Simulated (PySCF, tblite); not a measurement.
# C₄H₇BrO₂Si: geometry, infrared bands and NMR shifts

Aim: predict the infrared bands and NMR shifts of C₄H₇BrO₂Si (`CO[C@@H]1C=C(Br)[SiH2]O1`).

Programs: tblite 0.8.0 and PySCF 2.14.0, with density-fitted response routines of our own. Each step states its level of theory. These are calculated values for one molecule in the gas phase, unless marked as measured. Atoms are numbered from 0 throughout.

### Step 1. The molecule as given

15 atoms, charge 0, multiplicity 1; geometry from: force field or distance geometry start.

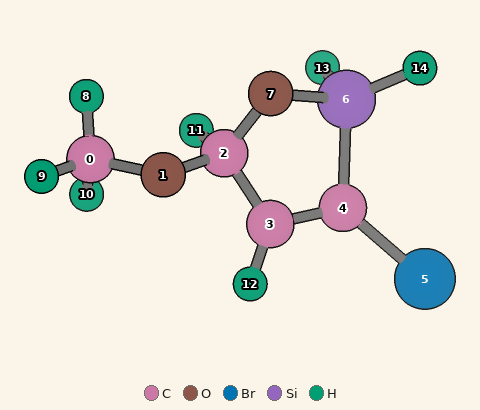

As it starts; carbon pink, oxygen brown, bromine blue, silicon purple, hydrogen teal, atoms numbered.

### Step 2. Optimising the geometry with GFN2-xTB

The job: settings as JSON, then the geometry in Å.

```
{"job": {"kind": "relax", "xc": "GFN2-xTB", "basis": "xTB"}, "charge": 0, "multiplicity": 1}
C      2.385700    -0.833300    -0.246800
O      1.600700     0.328500    -0.428800
C      0.325600     0.140700     0.087500
C     -0.621300     0.315200    -1.025700
C     -1.857700     0.598700    -0.606400
Br    -3.435700     0.907300    -1.651500
Si    -1.687300     0.652600     1.245900
O      0.024900     0.996600     1.149700
H      2.449400    -1.067000     0.827200
H      3.391600    -0.711400    -0.660600
H      1.897500    -1.675400    -0.799100
H      0.302700    -0.909000     0.483900
H     -0.398500     0.213600    -2.084100
H     -1.927800    -0.661300     1.818100
H     -2.454300     1.712100     1.868800
```

The run is started by

```
> OMP_NUM_THREADS=1 python probes_run.py task.json out
```

One launch serves the whole session: the jobs run in the order shown.

Output:

```text
step      E/eV     max force
  0    -709.17849    2.678
  1    -709.40529    1.652
  2    -709.51364    0.958
  3    -709.55226    0.644
  4    -709.59523    0.484
  5    -709.61576    0.467
  6    -709.64033    0.491
  7    -709.66692    0.441
  8    -709.69382    0.484
  9    -709.71529    0.486
 10    -709.73436    0.396
 11    -709.75565    0.469
 12    -709.78044    0.461
 13    -709.80428    0.448
 14    -709.82310    0.474
 15    -709.83901    0.384
 16    -709.85923    0.452
 17    -709.88723    0.547
 18    -709.91793    0.535
 19    -709.94553    0.517
 20    -709.96394    0.365
 21    -709.98121    0.312
 22    -709.99900    0.385
 23    -710.01525    0.315
 24    -710.02494    0.313
 25    -710.03595    0.360
 26    -710.04497    0.299
 27    -710.06288    0.198
 28    -710.06902    0.197
 29    -710.08289    0.316
 30    -710.09348    0.375
 31    -710.10641    0.329
 32    -710.11643    0.245
 33    -710.12508    0.249
 34    -710.12956    0.238
 35    -710.13499    0.215
 36    -710.13895    0.155
 37    -710.14942    0.254
 38    -710.15619    0.322
 39    -710.16492    0.293
 40    -710.17068    0.205
 41    -710.17578    0.147
 42    -710.17976    0.152
 43    -710.18379    0.149
 44    -710.18714    0.150
 45    -710.18976    0.161
 46    -710.19225    0.160
 47    -710.19562    0.135
 48    -710.19891    0.132
 49    -710.20185    0.149
 50    -710.20474    0.180
 51    -710.20770    0.179
 52    -710.21094    0.150
 53    -710.21431    0.148
 54    -710.21757    0.143
 55    -710.22066    0.133
 56    -710.22309    0.189
 57    -710.22490    0.142
 58    -710.22685    0.110
 59    -710.22909    0.086
 60    -710.23047    0.093
 61    -710.23293    0.122
 62    -710.23507    0.138
 63    -710.23728    0.121
 64    -710.23930    0.100
 65    -710.24129    0.131
 66    -710.24272    0.099
 67    -710.24385    0.080
 68    -710.24460    0.059
 69    -710.24539    0.084
 70    -710.24612    0.069
 71    -710.24686    0.078
 72    -710.24753    0.081
 73    -710.24829    0.098
 74    -710.24914    0.102
 75    -710.24989    0.063
 76    -710.25034    0.049
 77    -710.25066    0.045
 78    -710.25109    0.080
 79    -710.25178    0.107
 80    -710.25266    0.100
 81    -710.25337    0.055
 82    -710.25371    0.034
 83    -710.25387    0.030
 84    -710.25402    0.027
 85    -710.25418    0.030
 86    -710.25434    0.032
 87    -710.25451    0.035
 88    -710.25474    0.037
 89    -710.25501    0.035
 90    -710.25522    0.027
 91    -710.25533    0.020
 92    -710.25539    0.021
 93    -710.25547    0.023
 94    -710.25559    0.025
 95    -710.25571    0.026
 96    -710.25580    0.023
 97    -710.25587    0.026
 98    -710.25592    0.026
 99    -710.25600    0.024
100    -710.25611    0.033
101    -710.25623    0.039
102    -710.25637    0.041
103    -710.25656    0.041
104    -710.25677    0.035
105    -710.25694    0.026
106    -710.25706    0.032
107    -710.25714    0.028
108    -710.25722    0.024
109    -710.25731    0.014
110    -710.25737    0.011
111    -710.25739    0.012
112    -710.25741    0.012
113    -710.25743    0.012
114    -710.25745    0.011
115    -710.25748    0.012
116    -710.25754    0.018
117    -710.25762    0.017
118    -710.25768    0.013
119    -710.25771    0.007
```

Along the way: (not every step is listed)

| step | energy from step 0 (eV) | largest force (eV/Å) |
| --- | --- | --- |
| 0 | 0.0000 | 2.6777 |
| 1 | -0.2268 | 1.6516 |
| 2 | -0.3351 | 0.9583 |
| 3 | -0.3738 | 0.6436 |
| 4 | -0.4167 | 0.4843 |
| 5 | -0.4373 | 0.4666 |
| 6 | -0.4618 | 0.4914 |
| 7 | -0.4884 | 0.4409 |
| 8 | -0.5153 | 0.4840 |
| 18 | -0.7394 | 0.5353 |
| 28 | -0.8905 | 0.1968 |
| 38 | -0.9777 | 0.3217 |
| 48 | -1.0204 | 0.1322 |
| 58 | -1.0484 | 0.1102 |
| 68 | -1.0661 | 0.0592 |
| 78 | -1.0726 | 0.0802 |
| 88 | -1.0762 | 0.0372 |
| 98 | -1.0774 | 0.0261 |
| 108 | -1.0787 | 0.0241 |
| 114 | -1.0790 | 0.0112 |
| 115 | -1.0790 | 0.0117 |
| 116 | -1.0790 | 0.0184 |
| 117 | -1.0791 | 0.0174 |
| 118 | -1.0792 | 0.0128 |
| 119 | -1.0792 | 0.0067 |

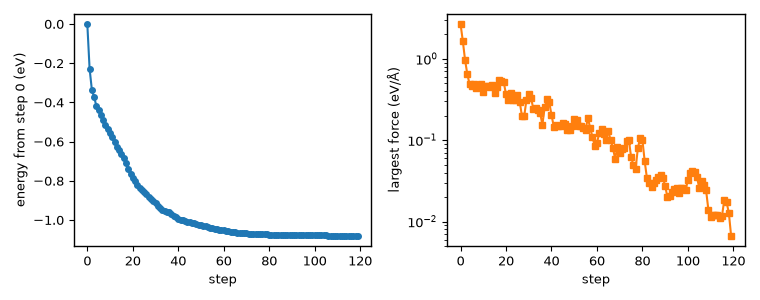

Energy and force, step by step.

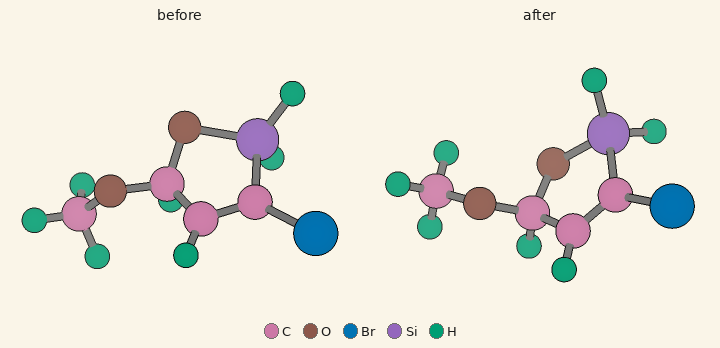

Before and after, at one scale.

Close pairs (by a distance rule), those that changed most:

| bond | before (Å) | after (Å) | change (Å) |
| --- | --- | --- | --- |
| Si6–O7 | 1.749 | 1.636 | -0.113 |
| C4–Si6 | 1.861 | 1.893 | +0.032 |
| C2–C3 | 1.472 | 1.504 | +0.032 |
| C4–Br5 | 1.918 | 1.886 | -0.031 |
| C0–H10 | 1.119 | 1.096 | -0.023 |
| C2–H11 | 1.122 | 1.108 | -0.015 |
| C2–O7 | 1.397 | 1.409 | +0.012 |
| C3–C4 | 1.336 | 1.325 | -0.011 |

The final coordinates are the input of the step that follows.

### Step 3. Harmonic vibrations with GFN2-xTB

The job: settings as JSON, then the geometry in Å.

```
{"job": {"kind": "ir", "xc": "GFN2-xTB", "basis": "xTB"}, "charge": 0, "multiplicity": 1}
C      2.451005    -0.445670     0.019418
O      1.322334     0.065737    -0.661173
C      0.127215    -0.544964    -0.312966
C     -0.956693     0.001971    -1.200297
C     -1.891868     0.678941    -0.550399
Br    -3.360473     1.491665    -1.411263
Si    -1.492480     0.664725     1.300345
O     -0.200997    -0.303726     1.035378
H      2.345152    -0.319547     1.099895
H      3.302232     0.126894    -0.340913
H      2.590365    -1.508896    -0.207677
H      0.213430    -1.644083    -0.419459
H     -0.875910    -0.159751    -2.261979
H     -2.459217    -0.078231     2.094018
H     -1.118510     1.982925     1.795162
```

Output:

```text
mode    cm-1     km/mol
  1      66.3      1.31
  2      98.7      1.80
  3     108.0      4.10
  4     175.0      1.60
  5     190.2      6.11
  6     258.5      2.90
  7     270.6      2.36
  8     311.1      4.96
  9     425.7      7.83
 10     499.1      9.14
 11     513.0     13.08
 12     548.7     10.58
 13     573.9    100.61
 14     653.5    168.15
 15     714.1      7.41
 16     771.2    175.00
 17     818.5     18.52
 18     826.4    157.94
 19     926.2    104.69
 20     957.4     47.47
 21     998.3     92.85
 22    1056.6    144.46
 23    1113.2     81.85
 24    1130.8      4.11
 25    1156.5     15.73
 26    1205.5      8.44
 27    1271.4     73.68
 28    1311.3     15.76
 29    1392.2      0.35
 30    1456.8      6.41
 31    1480.8      4.44
 32    1633.4     38.92
 33    2319.4    290.49
 34    2344.7    153.10
 35    2783.5     74.94
 36    2918.3     47.19
 37    2960.9     26.49
 38    3033.8     13.11
 39    3107.3     14.28
```

The strongest bands and the atoms that carry them (share of the mass-weighted mode):

| cm⁻¹ | km/mol | atoms |
| --- | --- | --- |
| 574 | 100.6 | H14 38 %, H13 35 %, Si6 13 % |
| 654 | 168.2 | H14 41 %, H13 33 % |
| 771 | 175.0 | H14 42 %, H13 42 % |
| 826 | 157.9 | O7 41 %, Si6 27 % |
| 926 | 104.7 | C4 58 %, H12 13 % |
| 1057 | 144.5 | C2 28 %, O1 19 %, C0 16 %, C3 11 % |
| 2319 | 290.5 | H14 86 %, H13 10 % |
| 2345 | 153.1 | H13 87 %, H14 11 % |

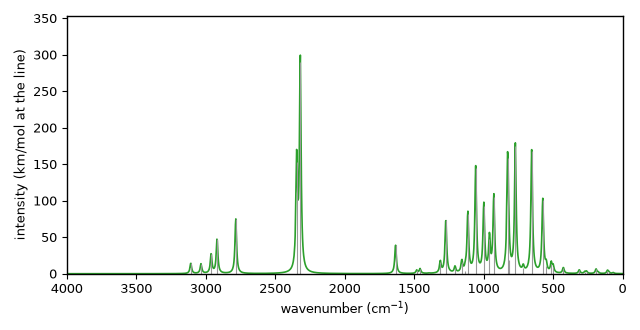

The infrared spectrum from these modes, unscaled. Lines are broadened to a width of 14 cm⁻¹ (Lorentzian).

### Step 4. Nuclear shieldings: PBE0/pcSseg-1

Same as in step 3 but for these lines:

```diff
@@ -1,2 +1,2 @@
-{"job": {"kind": "ir", "xc": "GFN2-xTB", "basis": "xTB"}, "charge": 0, "multiplicity": 1}
+{"job": {"kind": "nmr", "xc": "PBE0", "basis": "pcSseg-1"}, "charge": 0, "multiplicity": 1}
 C      2.451005    -0.445670     0.019418
```

Method: GIAO PBE0/pcSseg-1 NMR shielding, non-relativistic, gas phase.

Output:

```text
coarse grid: 62128 points
cycle   1  E = -3169.5144211599  dE =  7.268e-02  |g| = 1.073e+00  |ddm| = 3.750e+00
cycle   2  E = -3169.3678638728  dE =  1.466e-01  |g| = 1.279e+00  |ddm| = 1.711e+00
cycle   3  E = -3169.6368546215  dE = -2.690e-01  |g| = 2.341e-01  |ddm| = 1.297e+00
cycle   4  E = -3169.6455809850  dE = -8.726e-03  |g| = 6.447e-02  |ddm| = 2.124e-01
cycle   5  E = -3169.6461958668  dE = -6.149e-04  |g| = 2.598e-02  |ddm| = 6.469e-02
cycle   6  E = -3169.6463456238  dE = -1.498e-04  |g| = 5.989e-03  |ddm| = 2.316e-02
cycle   7  E = -3169.6463530368  dE = -7.413e-06  |g| = 1.969e-03  |ddm| = 6.389e-03
final grid: 129856 points
cycle   8  E = -3169.6463879992  dE =  1.423e-06  |g| = 3.227e-03  |ddm| = 4.575e-03
cycle   9  E = -3169.6463831662  dE =  4.833e-06  |g| = 5.662e-03  |ddm| = 7.394e-03
cycle  10  E = -3169.6463902923  dE = -7.126e-06  |g| = 3.735e-04  |ddm| = 4.713e-03
cycle  11  E = -3169.6463903258  dE = -3.353e-08  |g| = 6.225e-05  |ddm| = 3.486e-04
cycle  12  E = -3169.6463903265  dE = -7.021e-10  |g| = 1.398e-05  |ddm| = 5.283e-05
converged SCF energy = -3169.6463903265

GIAO shielding tensors (ppm)
atom      isotropic    diamagn.    paramagn.     s11        s22        s33       span
  0 C      129.139     243.971    -114.833     95.893    108.534    182.989     87.097
  1 O      252.325     398.237    -145.912    186.108    266.300    304.566    118.458
  2 C       76.621     241.566    -164.946     52.932     81.480     95.449     42.517
  3 C       30.106     254.760    -224.654    -89.209     52.346    127.180    216.389
  4 C       40.573     258.480    -217.907    -58.230     52.981    126.967    185.197
  5 Br    2160.442    3120.575    -960.133   1548.286   2114.831   2818.208   1269.922
  6 Si     360.326     880.717    -520.390    324.448    330.481    426.051    101.603
  7 O      265.717     398.435    -132.717    210.848    277.260    309.043     98.195
  8 H       27.644      29.347      -1.703     22.721     26.766     33.445     10.724
  9 H       27.894      28.121      -0.227     23.933     25.535     34.214     10.281
 10 H       28.441      28.432       0.009     24.477     25.993     34.854     10.377
 11 H       25.930      30.341      -4.410     22.944     24.620     30.227      7.283
 12 H       24.700      31.276      -6.576     21.509     23.527     29.064      7.556
 13 H       26.569      28.771      -2.202     22.950     24.749     32.009      9.059
 14 H       26.412      28.962      -2.550     22.931     24.743     31.561      8.630
```

It took 66 s on 1 thread of Arm Neoverse N1, shared host; peak memory 1 GiB.

Shifts follow as δ = σ(reference) − σ, with reference shieldings (ppm) from runs at the same level and on the same kind of geometry: 1H TMS 31.72, 13C TMS 186.9, 29Si TMS 349.2, 17O H2O 336.1, 79Br HBr 2622. The references are single molecules in the gas phase, so shifts against H2O, NH3, PH3, H3PO4 or CFCl3 are not on the usual liquid scales and can be off by tens of ppm. Atoms listed in one row are averaged.

| atoms | environment | σ (ppm) | δ (ppm) | δ scaled to CDCl3 |
| --- | --- | --- | --- | --- |
| C3 | alkene CH | 30.1 | 156.8 | 151.1 |
| C4 | fully substituted alkene carbon | 40.6 | 146.4 | 126.1 |
| C2 | sp3 carbon bearing two oxygens | 76.6 | 110.3 | 105.7 |
| C0 | methyl carbon bonded to O | 129.1 | 57.8 | 54.5 |
| H12 | hydrogen on an alkene CH | 24.70 | 7.02 | 6.72 |
| H11 | hydrogen on an sp3 carbon bearing two oxygens | 25.93 | 5.79 | 5.56 |
| H14 | hydrogen on a silicon bonded to C, O, in a 5-membered ring | 26.41 | 5.31 | – |
| H13 | hydrogen on a silicon bonded to C, O, in a 5-membered ring | 26.57 | 5.15 | – |
| H8, H9, H10 | hydrogen on a methyl carbon bonded to O | 27.99 | 3.72 | 3.62 |
| O1 | ether oxygen | 252.3 | 83.8 | – |
| O7 | oxygen bonded to C, Si, in a 5-membered ring | 265.7 | 70.4 | – |
| Br5 | bromine bonded to C | 2160 | 462 | – |
| Si6 | silicon bonded to C, O, 2 H, in a 5-membered ring | 360.3 | -11.2 | – |

The scaled column applies a straight-line fit of computed shieldings to shifts measured in CDCl3, with any fitted terms for Cl, Br or S neighbours (root-mean-square error 0.16 ppm for H, 1.9 ppm for C).

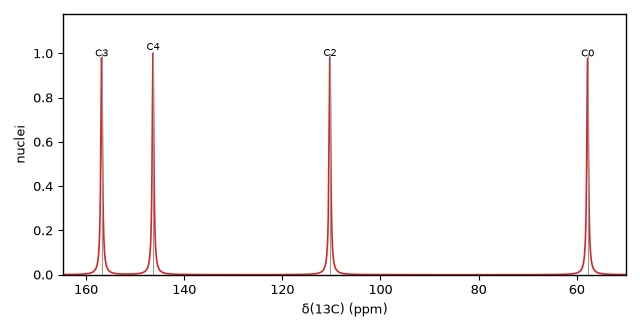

13C lines at the computed shifts, without couplings. Lines are broadened to a width of 0.40 ppm (Lorentzian).

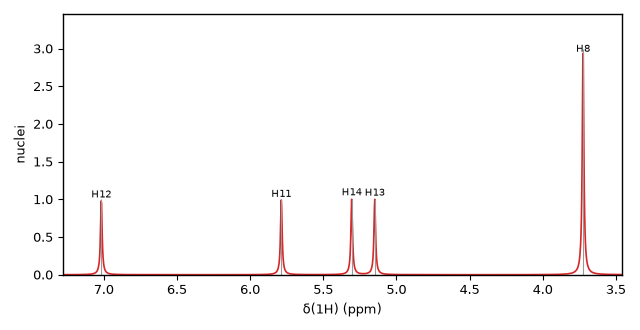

1H lines at the computed shifts, without couplings. Lines are broadened to a width of 0.01 ppm (Lorentzian).

The run also stored atomic charges by several schemes (e):

| atoms | Mulliken | IAO | Hirshfeld | ESP fit |
| --- | --- | --- | --- | --- |
| C0 | -0.03 | -0.21 | -0.04 | -0.19 |
| O1 | -0.50 | -0.39 | -0.14 | -0.33 |
| C2 | 0.38 | 0.27 | 0.11 | 0.42 |
| C3 | -0.03 | -0.15 | -0.06 | -0.12 |
| C4 | -0.38 | -0.36 | -0.10 | -0.31 |
| Br5 | -0.09 | 0.02 | -0.03 | -0.02 |
| Si6 | 0.92 | 1.02 | 0.41 | 0.66 |
| O7 | -0.63 | -0.66 | -0.23 | -0.46 |

Hirshfeld charges:

C0 -0.04; O1 -0.14; C2 0.11; C3 -0.06; C4 -0.10; Br5 -0.03; Si6 0.41; O7 -0.23; H8 0.04; H9 0.05; H10 0.04; H11 0.04; H12 0.06; H13 -0.07; H14 -0.07

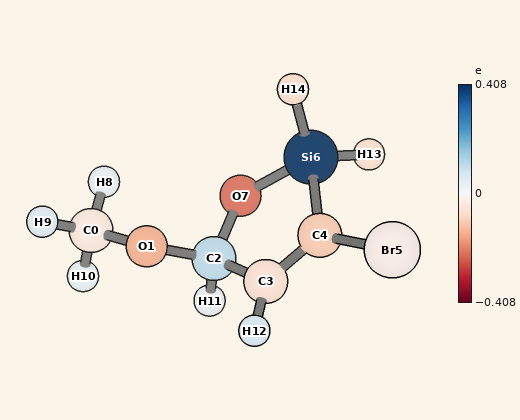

Hirshfeld charges, as colours on the atoms.

Mayer bond orders: C0–O1 0.91, O1–C2 0.96, C2–C3 1.03, C3–C4 1.79, C4–Br5 1.01, C4–Si6 0.79, Si6–O7 0.98, O7–C2 0.89.

Ring of atoms C2, C3, C4, Si6, O7: NICS(0) -4.2, NICS(1) -3.2, NICS(1)zz -2.6 ppm (means of both faces).

### Step 5. Summary of results

| quantity | value |
| --- | --- |
| strongest single infrared mode (GFN2-xTB) | 2319 cm⁻¹, 290 km/mol |
| zero-point energy (GFN2-xTB) | 63.4 kcal/mol |
| 13C shifts against TMS (PBE0/pcSseg-1) | 156.8, 146.4, 110.3, 57.8 ppm |
| 1H shifts against TMS (PBE0/pcSseg-1, means over atoms taken as alike) | 7.02, 5.79, 5.31, 5.15, 3.72 ppm |
| 17O shifts against H2O (PBE0/pcSseg-1) | 83.8, 70.4 ppm |
| 79Br shifts against HBr (PBE0/pcSseg-1) | 462 ppm |
| 29Si shifts against TMS (PBE0/pcSseg-1) | -11.2 ppm |

The optimisation took 119 steps and gained 1.079 eV; among the close pairs (by a distance rule), Si6–O7 changed most, from 1.749 to 1.636 Å. All 39 modes are real, so the xTB geometry is a minimum. The strongest single mode, at 2319 cm⁻¹, moves mainly H14. GFN2-xTB is a fitted tight-binding method: band positions and strengths are rough. Its intensities can rank the bands wrongly. C4 stands next to heavy halogen, whose spin-orbit shielding this run leaves out, so the computed shift lies too far downfield, most of all for carbon beside Br or I. H12 (hydrogen on an alkene CH) lies farthest downfield among hydrogen, at 7.02 ppm; olefinic region. At PBE0/pcSseg-1: Shielding is most anisotropic at Br5 (span 1270 ppm, paramagnetic term -960 ppm). Spin-orbit coupling is left out, which matters for shieldings and couplings at and beside the heavy atoms.
